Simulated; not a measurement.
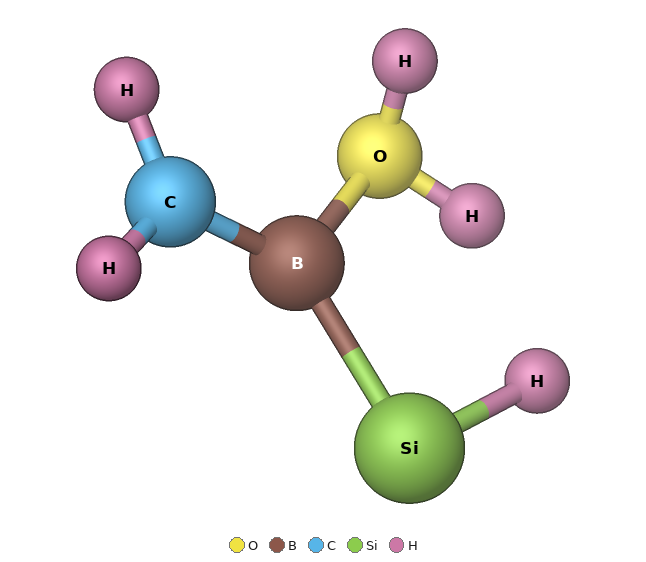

Computed geometry: PBE-D4/def2-SVP optimisation. No frequency run is at hand to confirm it as a minimum.

> Which formula does it have?

CH₅BOSi, 9 atoms: 1 carbon, 5 hydrogen, 1 boron, 1 oxygen and 1 silicon.

> How many bonds of each kind are drawn?

2 O–H, 2 C–H, 1 B–O, 1 C–B, 1 Si–H, 1 B–Si. Sticks follow a distance rule.

> What is the point group of this geometry?

C1.

Cost: the run behind this (9 atoms in its input) needed 2.8 min of wall time on 2 threads of AMD EPYC 7571. The host was shared, and the program was a development build.
